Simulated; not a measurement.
## Molecular dynamics, with input and output: ZrN2H5Cl3 (part 1 of 4)

- system: ZrN2H5Cl3
- method: RKS revPBE/def2-SVP

It belongs to a series of runs on one base structure; here: dynamics from the highest image of the converged band.

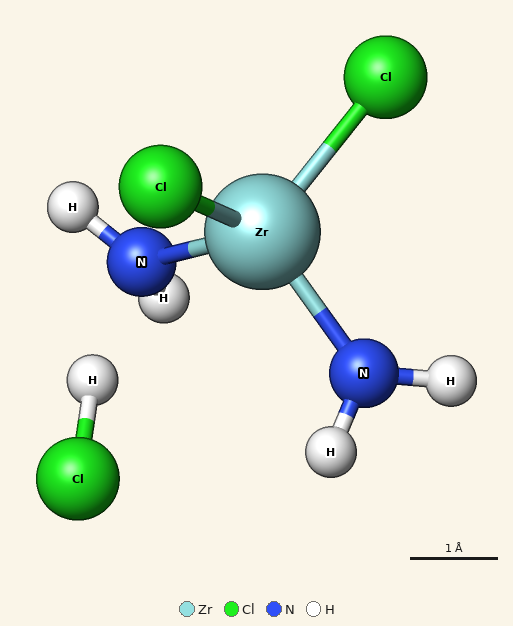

**Figure 1.** The structure as given in the input (ball-and-stick view, seen at a tilt). Sticks mark near contacts.

Input file:
```yaml
crystal:
  periodic: [false, false, false]
  atoms:
    - { symbol: Zr, position_ang: [0.556847, 0.358178, -0.666119] }
    - { symbol: Cl, position_ang: [0.907796, -0.689502, 2.722552] }
    - { symbol: Cl, position_ang: [2.704937, -0.638343, -0.906818] }
    - { symbol: Cl, position_ang: [-0.066495, 1.498387, -2.647191] }
    - { symbol: "N", position_ang: [-0.982991, -0.86918, -0.248125] }
    - { symbol: H, position_ang: [-0.932058, -1.51541, 0.552692] }
    - { symbol: H, position_ang: [-1.857733, -1.024137, -0.763783] }
    - { symbol: "N", position_ang: [0.621924, 1.726442, 0.931804] }
    - { symbol: H, position_ang: [1.38851, 2.408067, 1.031312] }
    - { symbol: H, position_ang: [-0.222412, 2.148668, 1.341887] }
    - { symbol: H, position_ang: [0.850274, 0.523132, 2.042187] }
basis:
  gaussian: { orbitals: def2-SVP }
hamiltonian:
  xc: revpbe
md:
  timestep: 0.5
  n_steps: 200
  ensemble: nve
  temperature: 100.0
  initial_velocities: maxwell_boltzmann
  seed: 4002
```

Command:
```bash
dft run input.yaml --threads 4 --pin off --max-ram 5120MiB --backend cpu --events-out ev --progress --plain --runs-dir out
```

The program's output:
```
Engine: dft, aarch64-unknown-linux-gnu
Functional definition: revPBE
  parameter kappa = 1.245
  parameter beta = 0.06672455060314922
  exchange = pbe_x(kappa = kappa, mu = beta*pi^2/3)
  correlation = pbe_c(beta = beta)
1497 factors; their error is unknown
mean field evaluation 1: about -41880.2535 eV, gradient 8.8e1 eV
mean field evaluation 2: about -41730.6531 eV, gradient 2.3e2 eV
mean field evaluation 4: about -41892.7427 eV, gradient 3.5e1 eV
mean field evaluation 8: about -41896.1822 eV, gradient 2.8e-1 eV
mean field evaluation 16: about -41896.1115 eV, gradient 2.0e-3 eV
mean field -41896.11151329 eV, -1539.6536999092 hartree, gradient 3.5e-5 eV, S^2 0.000000; 0 other end points of the search recorded, 0 dependent functions left out
the calculation of the forces begins
reference -41896.11162588 eV, -1539.6537040468 hartree; 41, 41 occupied and 97, 97 virtual orbitals, 1497 factors
md step     0: t =     0.00 fs  T =   100.0 K  F+E_penalty+E_count = -41896.11151329 eV  E_kin = 0.116334 eV  conserved = -41895.99517929 eV  (32 SCF iters)
these checks for a lower state are left out or cut short: starts, cluster_reference, orbital_swaps, neighbouring_geometries, increment
1497 factors; their error is unknown
mean field -41896.11008083 eV, -1539.6536472670 hartree, gradient 1.1e-5 eV, S^2 0.000000; 0 other end points of the search recorded, 0 dependent functions left out
the calculation of the forces begins
reference -41896.11019342 eV, -1539.6536514046 hartree; 41, 41 occupied and 97, 97 virtual orbitals, 1497 factors
md step     1: t =     0.50 fs  T =    98.8 K  F+E_penalty+E_count = -41896.11008083 eV  E_kin = 0.114931 eV  conserved = -41895.99515022 eV  (33 SCF iters)
[... from here on the SCF iterations and repeated set-up lines of each step are left out, up to the last step ...]
md step     2: t =     1.00 fs  T =    95.5 K  F+E_penalty+E_count = -41896.10622216 eV  E_kin = 0.111141 eV  conserved = -41895.99508161 eV  (33 SCF iters)
md step     3: t =     1.50 fs  T =    91.1 K  F+E_penalty+E_count = -41896.10099601 eV  E_kin = 0.105996 eV  conserved = -41895.99500035 eV  (33 SCF iters)
md step     4: t =     2.00 fs  T =    86.6 K  F+E_penalty+E_count = -41896.09566485 eV  E_kin = 0.100729 eV  conserved = -41895.99493598 eV  (33 SCF iters)
md step     5: t =     2.50 fs  T =    82.8 K  F+E_penalty+E_count = -41896.09123328 eV  E_kin = 0.096324 eV  conserved = -41895.99490959 eV  (32 SCF iters)
md step     6: t =     3.00 fs  T =    80.1 K  F+E_penalty+E_count = -41896.08811727 eV  E_kin = 0.093191 eV  conserved = -41895.99492654 eV  (33 SCF iters)
md step     7: t =     3.50 fs  T =    78.3 K  F+E_penalty+E_count = -41896.08605836 eV  E_kin = 0.091083 eV  conserved = -41895.99497544 eV  (33 SCF iters)
md step     8: t =     4.00 fs  T =    76.7 K  F+E_penalty+E_count = -41896.08430215 eV  E_kin = 0.089269 eV  conserved = -41895.99503267 eV  (33 SCF iters)
md step     9: t =     4.50 fs  T =    74.7 K  F+E_penalty+E_count = -41896.08196875 eV  E_kin = 0.086898 eV  conserved = -41895.99507113 eV  (32 SCF iters)
md step    10: t =     5.00 fs  T =    71.7 K  F+E_penalty+E_count = -41896.07847639 eV  E_kin = 0.083406 eV  conserved = -41895.99507057 eV  (33 SCF iters)
md step    11: t =     5.50 fs  T =    67.8 K  F+E_penalty+E_count = -41896.07385427 eV  E_kin = 0.078828 eV  conserved = -41895.99502655 eV  (33 SCF iters)
md step    12: t =     6.00 fs  T =    63.5 K  F+E_penalty+E_count = -41896.06880543 eV  E_kin = 0.073851 eV  conserved = -41895.99495432 eV  (33 SCF iters)
md step    13: t =     6.50 fs  T =    59.8 K  F+E_penalty+E_count = -41896.06446360 eV  E_kin = 0.069579 eV  conserved = -41895.99488433 eV  (33 SCF iters)
md step    14: t =     7.00 fs  T =    57.7 K  F+E_penalty+E_count = -41896.06191764 eV  E_kin = 0.067068 eV  conserved = -41895.99484936 eV  (32 SCF iters)
md step    15: t =     7.50 fs  T =    57.5 K  F+E_penalty+E_count = -41896.06170610 eV  E_kin = 0.066838 eV  conserved = -41895.99486818 eV  (31 SCF iters)
md step    16: t =     8.00 fs  T =    59.0 K  F+E_penalty+E_count = -41896.06353050 eV  E_kin = 0.068596 eV  conserved = -41895.99493496 eV  (31 SCF iters)
md step    17: t =     8.50 fs  T =    61.3 K  F+E_penalty+E_count = -41896.06634629 eV  E_kin = 0.071325 eV  conserved = -41895.99502157 eV  (31 SCF iters)
md step    18: t =     9.00 fs  T =    63.4 K  F+E_penalty+E_count = -41896.06879649 eV  E_kin = 0.073705 eV  conserved = -41895.99509162 eV  (33 SCF iters)
md step    19: t =     9.50 fs  T =    64.2 K  F+E_penalty+E_count = -41896.06977346 eV  E_kin = 0.074655 eV  conserved = -41895.99511820 eV  (33 SCF iters)
md step    20: t =    10.00 fs  T =    63.4 K  F+E_penalty+E_count = -41896.06883975 eV  E_kin = 0.073745 eV  conserved = -41895.99509514 eV  (34 SCF iters)
md step    21: t =    10.50 fs  T =    61.3 K  F+E_penalty+E_count = -41896.06633050 eV  E_kin = 0.071293 eV  conserved = -41895.99503754 eV  (34 SCF iters)
md step    22: t =    11.00 fs  T =    58.6 K  F+E_penalty+E_count = -41896.06312618 eV  E_kin = 0.068153 eV  conserved = -41895.99497284 eV  (34 SCF iters)
md step    23: t =    11.50 fs  T =    56.1 K  F+E_penalty+E_count = -41896.06022872 eV  E_kin = 0.065300 eV  conserved = -41895.99492828 eV  (34 SCF iters)
md step    24: t =    12.00 fs  T =    54.5 K  F+E_penalty+E_count = -41896.05833544 eV  E_kin = 0.063415 eV  conserved = -41895.99492029 eV  (35 SCF iters)
md step    25: t =    12.50 fs  T =    53.8 K  F+E_penalty+E_count = -41896.05757773 eV  E_kin = 0.062628 eV  conserved = -41895.99494958 eV  (35 SCF iters)
md step    26: t =    13.00 fs  T =    53.7 K  F+E_penalty+E_count = -41896.05750559 eV  E_kin = 0.062503 eV  conserved = -41895.99500231 eV  (34 SCF iters)
md step    27: t =    13.50 fs  T =    53.5 K  F+E_penalty+E_count = -41896.05730175 eV  E_kin = 0.062246 eV  conserved = -41895.99505605 eV  (34 SCF iters)
md step    28: t =    14.00 fs  T =    52.5 K  F+E_penalty+E_count = -41896.05613383 eV  E_kin = 0.061046 eV  conserved = -41895.99508773 eV  (34 SCF iters)
md step    29: t =    14.50 fs  T =    50.2 K  F+E_penalty+E_count = -41896.05351657 eV  E_kin = 0.058435 eV  conserved = -41895.99508177 eV  (34 SCF iters)
md step    30: t =    15.00 fs  T =    46.9 K  F+E_penalty+E_count = -41896.04955494 eV  E_kin = 0.054519 eV  conserved = -41895.99503631 eV  (32 SCF iters)
md step    31: t =    15.50 fs  T =    43.0 K  F+E_penalty+E_count = -41896.04496977 eV  E_kin = 0.050004 eV  conserved = -41895.99496541 eV  (33 SCF iters)
md step    32: t =    16.00 fs  T =    39.5 K  F+E_penalty+E_count = -41896.04087302 eV  E_kin = 0.045978 eV  conserved = -41895.99489551 eV  (33 SCF iters)
md step    33: t =    16.50 fs  T =    37.4 K  F+E_penalty+E_count = -41896.03835508 eV  E_kin = 0.043500 eV  conserved = -41895.99485493 eV  (26 SCF iters)
md step    34: t =    17.00 fs  T =    37.1 K  F+E_penalty+E_count = -41896.03804564 eV  E_kin = 0.043185 eV  conserved = -41895.99486101 eV  (25 SCF iters)
md step    35: t =    17.50 fs  T =    38.6 K  F+E_penalty+E_count = -41896.03984933 eV  E_kin = 0.044938 eV  conserved = -41895.99491084 eV  (26 SCF iters)
md step    36: t =    18.00 fs  T =    41.3 K  F+E_penalty+E_count = -41896.04299439 eV  E_kin = 0.048013 eV  conserved = -41895.99498144 eV  (33 SCF iters)
md step    37: t =    18.50 fs  T =    44.1 K  F+E_penalty+E_count = -41896.04638326 eV  E_kin = 0.051341 eV  conserved = -41895.99504179 eV  (32 SCF iters)
md step    38: t =    19.00 fs  T =    46.4 K  F+E_penalty+E_count = -41896.04907230 eV  E_kin = 0.054005 eV  conserved = -41895.99506745 eV  (33 SCF iters)
md step    39: t =    19.50 fs  T =    47.8 K  F+E_penalty+E_count = -41896.05065146 eV  E_kin = 0.055600 eV  conserved = -41895.99505156 eV  (33 SCF iters)
md step    40: t =    20.00 fs  T =    48.4 K  F+E_penalty+E_count = -41896.05135425 eV  E_kin = 0.056348 eV  conserved = -41895.99500642 eV  (33 SCF iters)
md step    41: t =    20.50 fs  T =    48.9 K  F+E_penalty+E_count = -41896.05187131 eV  E_kin = 0.056915 eV  conserved = -41895.99495621 eV  (34 SCF iters)
md step    42: t =    21.00 fs  T =    49.9 K  F+E_penalty+E_count = -41896.05297705 eV  E_kin = 0.058051 eV  conserved = -41895.99492559 eV  (34 SCF iters)
md step    43: t =    21.50 fs  T =    51.8 K  F+E_penalty+E_count = -41896.05514554 eV  E_kin = 0.060216 eV  conserved = -41895.99492956 eV  (34 SCF iters)
md step    44: t =    22.00 fs  T =    54.5 K  F+E_penalty+E_count = -41896.05831412 eV  E_kin = 0.063346 eV  conserved = -41895.99496845 eV  (34 SCF iters)
md step    45: t =    22.50 fs  T =    57.5 K  F+E_penalty+E_count = -41896.06187546 eV  E_kin = 0.066847 eV  conserved = -41895.99502893 eV  (33 SCF iters)
md step    46: t =    23.00 fs  T =    60.0 K  F+E_penalty+E_count = -41896.06488563 eV  E_kin = 0.069796 eV  conserved = -41895.99508940 eV  (34 SCF iters)
md step    47: t =    23.50 fs  T =    61.3 K  F+E_penalty+E_count = -41896.06640425 eV  E_kin = 0.071277 eV  conserved = -41895.99512739 eV  (34 SCF iters)
md step    48: t =    24.00 fs  T =    60.8 K  F+E_penalty+E_count = -41896.06584745 eV  E_kin = 0.070720 eV  conserved = -41895.99512723 eV  (35 SCF iters)
md step    49: t =    24.50 fs  T =    58.6 K  F+E_penalty+E_count = -41896.06323188 eV  E_kin = 0.068146 eV  conserved = -41895.99508613 eV  (34 SCF iters)
md step    50: t =    25.00 fs  T =    55.2 K  F+E_penalty+E_count = -41896.05921361 eV  E_kin = 0.064197 eV  conserved = -41895.99501678 eV  (35 SCF iters)
md step    51: t =    25.50 fs  T =    51.5 K  F+E_penalty+E_count = -41896.05488335 eV  E_kin = 0.059939 eV  conserved = -41895.99494450 eV  (35 SCF iters)
md step    52: t =    26.00 fs  T =    48.5 K  F+E_penalty+E_count = -41896.05136918 eV  E_kin = 0.056472 eV  conserved = -41895.99489763 eV  (35 SCF iters)
md step    53: t =    26.50 fs  T =    46.9 K  F+E_penalty+E_count = -41896.04939805 eV  E_kin = 0.054504 eV  conserved = -41895.99489442 eV  (34 SCF iters)
md step    54: t =    27.00 fs  T =    46.5 K  F+E_penalty+E_count = -41896.04901758 eV  E_kin = 0.054085 eV  conserved = -41895.99493306 eV  (35 SCF iters)
md step    55: t =    27.50 fs  T =    47.0 K  F+E_penalty+E_count = -41896.04962718 eV  E_kin = 0.054636 eV  conserved = -41895.99499159 eV  (33 SCF iters)
md step    56: t =    28.00 fs  T =    47.5 K  F+E_penalty+E_count = -41896.05031712 eV  E_kin = 0.055278 eV  conserved = -41895.99503892 eV  (35 SCF iters)
md step    57: t =    28.50 fs  T =    47.5 K  F+E_penalty+E_count = -41896.05034734 eV  E_kin = 0.055296 eV  conserved = -41895.99505099 eV  (35 SCF iters)
md step    58: t =    29.00 fs  T =    46.8 K  F+E_penalty+E_count = -41896.04952108 eV  E_kin = 0.054499 eV  conserved = -41895.99502210 eV  (35 SCF iters)
md step    59: t =    29.50 fs  T =    45.8 K  F+E_penalty+E_count = -41896.04827316 eV  E_kin = 0.053306 eV  conserved = -41895.99496726 eV  (35 SCF iters)
md step    60: t =    30.00 fs  T =    45.2 K  F+E_penalty+E_count = -41896.04744440 eV  E_kin = 0.052531 eV  conserved = -41895.99491306 eV  (33 SCF iters)
md step    61: t =    30.50 fs  T =    45.5 K  F+E_penalty+E_count = -41896.04787307 eV  E_kin = 0.052988 eV  conserved = -41895.99488465 eV  (35 SCF iters)
md step    62: t =    31.00 fs  T =    47.4 K  F+E_penalty+E_count = -41896.05000377 eV  E_kin = 0.055109 eV  conserved = -41895.99489503 eV  (35 SCF iters)
md step    63: t =    31.50 fs  T =    50.5 K  F+E_penalty+E_count = -41896.05368204 eV  E_kin = 0.058741 eV  conserved = -41895.99494067 eV  (34 SCF iters)
md step    64: t =    32.00 fs  T =    54.3 K  F+E_penalty+E_count = -41896.05820186 eV  E_kin = 0.063197 eV  conserved = -41895.99500517 eV  (34 SCF iters)
md step    65: t =    32.50 fs  T =    58.0 K  F+E_penalty+E_count = -41896.06256007 eV  E_kin = 0.067494 eV  conserved = -41895.99506620 eV  (34 SCF iters)
md step    66: t =    33.00 fs  T =    60.8 K  F+E_penalty+E_count = -41896.06580583 eV  E_kin = 0.070702 eV  conserved = -41895.99510374 eV  (34 SCF iters)
md step    67: t =    33.50 fs  T =    62.1 K  F+E_penalty+E_count = -41896.06735609 eV  E_kin = 0.072250 eV  conserved = -41895.99510648 eV  (34 SCF iters)
md step    68: t =    34.00 fs  T =    62.0 K  F+E_penalty+E_count = -41896.06717345 eV  E_kin = 0.072098 eV  conserved = -41895.99507553 eV  (32 SCF iters)
md step    69: t =    34.50 fs  T =    60.8 K  F+E_penalty+E_count = -41896.06574685 eV  E_kin = 0.070722 eV  conserved = -41895.99502455 eV  (33 SCF iters)
md step    70: t =    35.00 fs  T =    59.2 K  F+E_penalty+E_count = -41896.06387491 eV  E_kin = 0.068899 eV  conserved = -41895.99497557 eV  (33 SCF iters)
md step    71: t =    35.50 fs  T =    57.9 K  F+E_penalty+E_count = -41896.06232150 eV  E_kin = 0.067371 eV  conserved = -41895.99495041 eV  (33 SCF iters)
md step    72: t =    36.00 fs  T =    57.2 K  F+E_penalty+E_count = -41896.06147799 eV  E_kin = 0.066517 eV  conserved = -41895.99496064 eV  (33 SCF iters)
md step    73: t =    36.50 fs  T =    56.9 K  F+E_penalty+E_count = -41896.06118730 eV  E_kin = 0.066186 eV  conserved = -41895.99500097 eV  (33 SCF iters)
md step    74: t =    37.00 fs  T =    56.5 K  F+E_penalty+E_count = -41896.06082819 eV  E_kin = 0.065778 eV  conserved = -41895.99505067 eV  (32 SCF iters)
md step    75: t =    37.50 fs  T =    55.5 K  F+E_penalty+E_count = -41896.05963524 eV  E_kin = 0.064552 eV  conserved = -41895.99508344 eV  (33 SCF iters)
md step    76: t =    38.00 fs  T =    53.3 K  F+E_penalty+E_count = -41896.05710341 eV  E_kin = 0.062023 eV  conserved = -41895.99508061 eV  (33 SCF iters)
md step    77: t =    38.50 fs  T =    50.1 K  F+E_penalty+E_count = -41896.05327595 eV  E_kin = 0.058235 eV  conserved = -41895.99504045 eV  (33 SCF iters)
md step    78: t =    39.00 fs  T =    46.2 K  F+E_penalty+E_count = -41896.04877384 eV  E_kin = 0.053795 eV  conserved = -41895.99497836 eV  (34 SCF iters)
md step    79: t =    39.50 fs  T =    42.7 K  F+E_penalty+E_count = -41896.04456008 eV  E_kin = 0.049641 eV  conserved = -41895.99491903 eV  (35 SCF iters)
md step    80: t =    40.00 fs  T =    40.1 K  F+E_penalty+E_count = -41896.04155937 eV  E_kin = 0.046675 eV  conserved = -41895.99488478 eV  (32 SCF iters)
md step    81: t =    40.50 fs  T =    39.0 K  F+E_penalty+E_count = -41896.04031047 eV  E_kin = 0.045424 eV  conserved = -41895.99488644 eV  (35 SCF iters)
md step    82: t =    41.00 fs  T =    39.4 K  F+E_penalty+E_count = -41896.04079360 eV  E_kin = 0.045873 eV  conserved = -41895.99492062 eV  (35 SCF iters)
md step    83: t =    41.50 fs  T =    40.8 K  F+E_penalty+E_count = -41896.04248088 eV  E_kin = 0.047508 eV  conserved = -41895.99497251 eV  (33 SCF iters)
md step    84: t =    42.00 fs  T =    42.6 K  F+E_penalty+E_count = -41896.04456527 eV  E_kin = 0.049543 eV  conserved = -41895.99502270 eV  (33 SCF iters)
md step    85: t =    42.50 fs  T =    44.0 K  F+E_penalty+E_count = -41896.04626583 eV  E_kin = 0.051212 eV  conserved = -41895.99505393 eV  (34 SCF iters)
md step    86: t =    43.00 fs  T =    44.7 K  F+E_penalty+E_count = -41896.04709925 eV  E_kin = 0.052043 eV  conserved = -41895.99505646 eV  (34 SCF iters)
md step    87: t =    43.50 fs  T =    44.7 K  F+E_penalty+E_count = -41896.04703050 eV  E_kin = 0.051999 eV  conserved = -41895.99503188 eV  (34 SCF iters)
md step    88: t =    44.00 fs  T =    44.2 K  F+E_penalty+E_count = -41896.04644895 eV  E_kin = 0.051457 eV  conserved = -41895.99499239 eV  (34 SCF iters)
md step    89: t =    44.50 fs  T =    43.9 K  F+E_penalty+E_count = -41896.04597141 eV  E_kin = 0.051014 eV  conserved = -41895.99495787 eV  (33 SCF iters)
md step    90: t =    45.00 fs  T =    44.0 K  F+E_penalty+E_count = -41896.04612993 eV  E_kin = 0.051182 eV  conserved = -41895.99494802 eV  (33 SCF iters)
md step    91: t =    45.50 fs  T =    44.8 K  F+E_penalty+E_count = -41896.04706717 eV  E_kin = 0.052094 eV  conserved = -41895.99497292 eV  (33 SCF iters)
md step    92: t =    46.00 fs  T =    45.9 K  F+E_penalty+E_count = -41896.04838547 eV  E_kin = 0.053359 eV  conserved = -41895.99502633 eV  (33 SCF iters)
md step    93: t =    46.50 fs  T =    46.6 K  F+E_penalty+E_count = -41896.04924876 eV  E_kin = 0.054162 eV  conserved = -41895.99508657 eV  (33 SCF iters)
md step    94: t =    47.00 fs  T =    46.1 K  F+E_penalty+E_count = -41896.04871964 eV  E_kin = 0.053594 eV  conserved = -41895.99512604 eV  (34 SCF iters)
md step    95: t =    47.50 fs  T =    43.9 K  F+E_penalty+E_count = -41896.04618551 eV  E_kin = 0.051061 eV  conserved = -41895.99512463 eV  (34 SCF iters)
md step    96: t =    48.00 fs  T =    40.0 K  F+E_penalty+E_count = -41896.04166756 eV  E_kin = 0.046588 eV  conserved = -41895.99508001 eV  (33 SCF iters)
md step    97: t =    48.50 fs  T =    35.1 K  F+E_penalty+E_count = -41896.03585677 eV  E_kin = 0.040848 eV  conserved = -41895.99500882 eV  (34 SCF iters)
md step    98: t =    49.00 fs  T =    30.0 K  F+E_penalty+E_count = -41896.02985859 eV  E_kin = 0.034920 eV  conserved = -41895.99493847 eV  (34 SCF iters)
md step    99: t =    49.50 fs  T =    25.7 K  F+E_penalty+E_count = -41896.02477058 eV  E_kin = 0.029877 eV  conserved = -41895.99489396 eV  (33 SCF iters)
md step   100: t =    50.00 fs  T =    22.7 K  F+E_penalty+E_count = -41896.02129148 eV  E_kin = 0.026404 eV  conserved = -41895.99488771 eV  (26 SCF iters)
md step   101: t =    50.50 fs  T =    21.2 K  F+E_penalty+E_count = -41896.01952606 eV  E_kin = 0.024611 eV  conserved = -41895.99491548 eV  (26 SCF iters)
md step   102: t =    51.00 fs  T =    20.7 K  F+E_penalty+E_count = -41896.01904745 eV  E_kin = 0.024087 eV  conserved = -41895.99496017 eV  (26 SCF iters)
md step   103: t =    51.50 fs  T =    20.8 K  F+E_penalty+E_count = -41896.01916128 eV  E_kin = 0.024161 eV  conserved = -41895.99500013 eV  (34 SCF iters)
md step   104: t =    52.00 fs  T =    20.8 K  F+E_penalty+E_count = -41896.01924446 eV  E_kin = 0.024227 eV  conserved = -41895.99501780 eV  (34 SCF iters)
md step   105: t =    52.50 fs  T =    20.6 K  F+E_penalty+E_count = -41896.01902207 eV  E_kin = 0.024016 eV  conserved = -41895.99500590 eV  (34 SCF iters)
```

The revPBE/def2-SVP dynamics run behind this (11 atoms in its input) took 7.3 min (wall time) on 4 threads of Arm Neoverse V2, with a peak memory of 0.21 GiB. The host was shared with other jobs. The program was a development build.
